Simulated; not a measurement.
Input

```
crystal:
  lattice:
    - [-2.1152493068, 2.1152493068, 15.1574089784]
    - [2.1152493068, -2.1152493068, 15.1574089784]
    - [2.1152493068, 2.1152493068, -15.1574089784]
  atoms:
    - { symbol: Zn, position: [0.9017192625, 0.9017192625, 0.0] }
    - { symbol: Zn, position: [0.0982807375, 0.0982807375, 0.0] }
    - { symbol: Cd, position: [0.5, 0.5, 0.0] }
    - { symbol: Cd, position: [0.6965749612, 0.6965749612, 0.0] }
    - { symbol: Cd, position: [0.3034250388, 0.3034250388, 0.0] }
    - { symbol: Se, position: [0.5536716658, 0.0536716658, 0.5] }
    - { symbol: Se, position: [0.1428897738, 0.6428897738, 0.5] }
    - { symbol: Se, position: [0.75, 0.25, 0.5] }
    - { symbol: Se, position: [0.3571102262, 0.8571102262, 0.5] }
    - { symbol: Se, position: [0.9463283342, 0.4463283342, 0.5] }
basis:
  ecutwfc: 500
kpoints:
  mp_grid: { grid: [10, 10, 10] }
  band_path:
    path:
      - [[0.0, 0.0, 0.0], [0.0, 0.0, 0.5], [0.25, 0.25, 0.25], [0.0, 0.5, 0.0], [0.0, 0.0, 0.0], [0.5, 0.5, -0.5], [0.2548687, 0.7451313, -0.2548687]]
      - [[-0.2548687, 0.2548687, 0.2548687], [0.0, 0.0, 0.0]]
      - [[0.0, 0.0, 0.5], [-0.0097374, 0.0097374, 0.5]]
      - [[0.5, 0.5, -0.0097374], [0.5, 0.5, -0.5]]
    npoints: 14
hamiltonian:
  xc: r2scan
scf:
  occupations: { method: gaussian, width: 0.02 }
  n_extra_bands: 25
output:
  forces: true
  stress: true
  eigenvalues: true
  populations: true
  dos: { projected: true, de: 0.02, nscf_kmesh: { grid: [15, 15, 15] } }
  bader: true
  write_density: true
  write_potential: true
  elf: true
  volumetric_format: npy
```

Run with:

```sh
dft run input.yaml --threads 4 --pin off --max-ram 8192MiB --backend cpu --events-out ev --progress --plain --runs-dir out
```

Below, planes, directions and counts refer to the conventional cell (a = 4.23 Å, b = 4.23 Å, c = 30.31 Å, α = 90.00°, β = 90.00°, γ = 90.00°).

Space group I-4m2; a structure generated by program, which may or may not match a known phase.

Method: DFT r2SCAN, scalar-relativistic, plane waves, PAW.

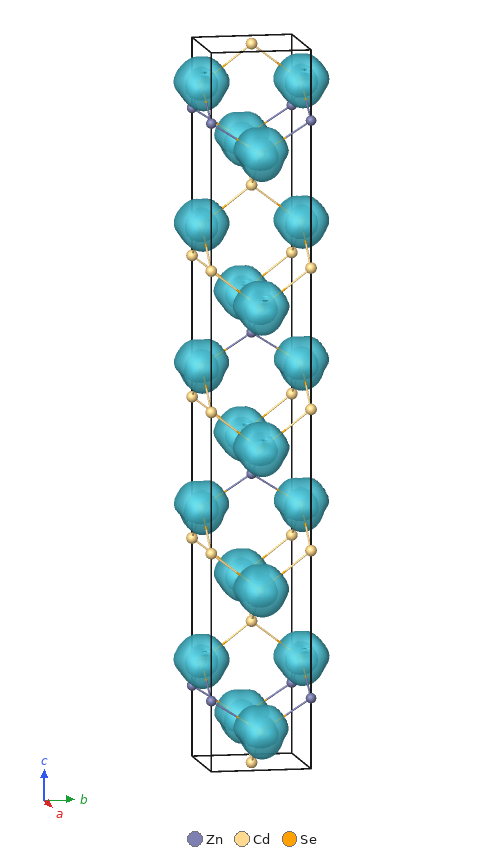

Zn₂Cd₃Se₅. Isosurface of the ELF at 0.75 (cyan), seen slightly off an axis. Only the valence region is drawn (cores and ρ < 0.01 e/Å³ removed). Sticks mark near contacts.

Q: Identify the bonds, lone pairs and shells in this picture.

A: The surface consists of ten regions wrapped around Se (the valence shell of each), counted in one cell of 20 atoms. Regions shared between cells count once.

Values along some short contacts:
Zn–Se (2.51 Å): the ELF is about 0.60 at the midpoint. Cd–Se (2.66 Å): the ELF is about 0.40 at the midpoint and 0.15 at its lowest between the atoms.

Q: How much charge does the calculation move between the atoms?

A: Electrons move from Zn and Cd towards Se. Bader charges: Zn +0.85, Cd +0.82 and Se −0.83 e.

Cost: the r2SCAN single point behind this (10 atoms in its input) needed 22 min of wall time on 4 threads of Intel Xeon at 2.5 GHz (Skylake/Cascade Lake), with a peak memory of 6.3 GiB. The host was shared, so the time is rough. The program was a development build.
